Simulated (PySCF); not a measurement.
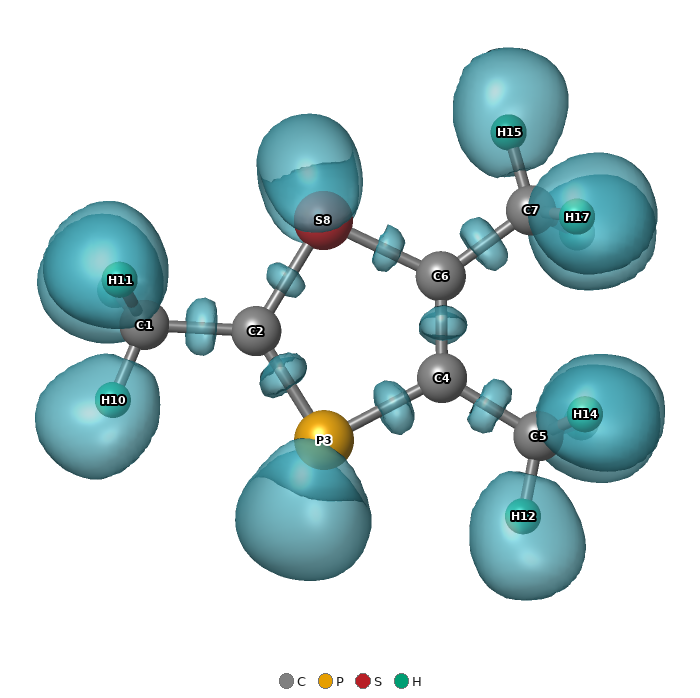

The picture shows: C6H9PS (SMILES Cc1pc(C)c(C)s1). Isosurface of the ELF at 0.85 (cyan), seen across its widest extent. Core shells and regions of very low density are left out.

Geometry: GFN2-xTB.

Computed with PySCF, PBE0/pcSseg-1, SCF density, gas phase, non-relativistic.

Input file:

```
{"job": {"kind": "nmr", "xc": "PBE0", "basis": "pcSseg-1"}, "charge": 0, "multiplicity": 1}
C      3.320996    -0.041925     0.182141
C      1.831547    -0.104825     0.118915
P      0.898070    -1.511676     0.393910
C     -0.654136    -0.684153     0.122271
C     -1.953116    -1.424681     0.230387
C     -0.607049     0.639443    -0.180004
C     -1.787919     1.512246    -0.445288
S      0.971365     1.346601    -0.260836
H      3.649324     0.670309     0.940308
H      3.719702    -1.024230     0.427875
H      3.736326     0.277078    -0.774587
H     -1.772879    -2.463493     0.497392
H     -2.589062    -0.973358     0.992386
H     -2.493257    -1.397490    -0.716182
H     -1.472165     2.539133    -0.610256
H     -2.477239     1.487646     0.398872
H     -2.327506     1.165404    -1.327215
```

Command:

```sh
OMP_NUM_THREADS=1 python probes_run.py task.json out
```

> Describe the localisation domains.

At this value the surface marks out four regions between bonded C–C atoms (shared pairs), two regions between bonded C–P atoms (shared pairs), two regions between bonded C–S atoms (shared pairs), nine regions around hydrogen nuclei, one lobe on P, pointing away from the bonds (lone pairs) and one lobe on S, pointing away from the bonds (lone pairs, which may merge into one lobe).

Values along some short contacts:
C–C (1.36 Å): the ELF peaks at about 0.95 between the atoms, as expected for localised, covalent bonding. C–P (1.71 Å): the ELF peaks at about 0.90 between the atoms, as expected for localised, covalent bonding.

The PBE0/pcSseg-1 NMR shielding run behind this (17 atoms in its input) took 1.9 min of wall time on one thread (processor not recorded).
